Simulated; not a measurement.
# States layer by layer in BiBr₃ monolayer

The density of states of BiBr₃ monolayer, projected onto the atoms of each layer (PBE-D3(BJ), 12 × 12 k-points in the plane). Symbols along the top name the layers, the dashed line is the valence edge. The brightest or darkest 1 % of values share one colour.

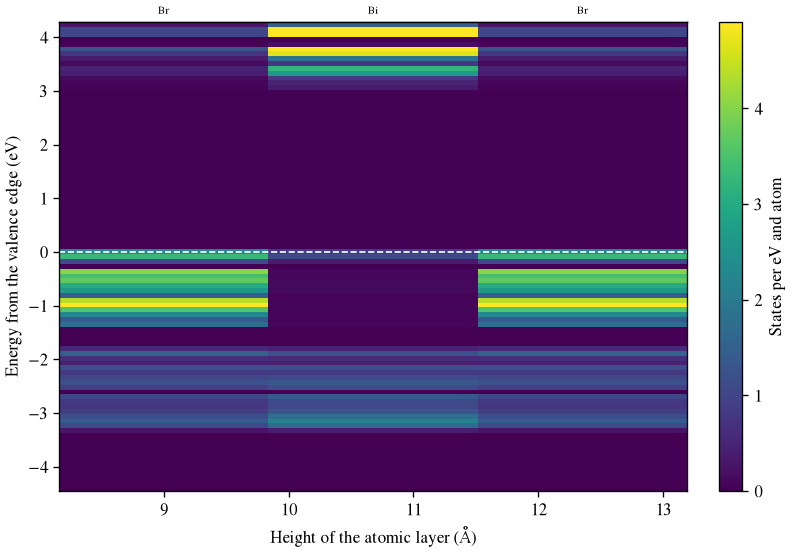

On this mesh of k-points the gap is 2.98 eV, and no layer has states in it. In the top 1 eV of the valence band the Br layers at 9.0 and 12.4 Å have the most states per atom (2.85 per eV), in the lowest 1 eV of the conduction band the Bi layer at 10.7 Å (1.77). Only some of the empty bands were computed, so the map stops below the last of them and may lack states near its top. Spin–orbit coupling is left out. Whether such a sheet can be made isn't tested here.

Run time: 37 s on 4 threads of Arm Neoverse V2, shared host (SCF, bands and DOS, PBE-D3(BJ), BiBr3, 8 atoms, k-mesh 12×12×1, cutoff 420 eV).
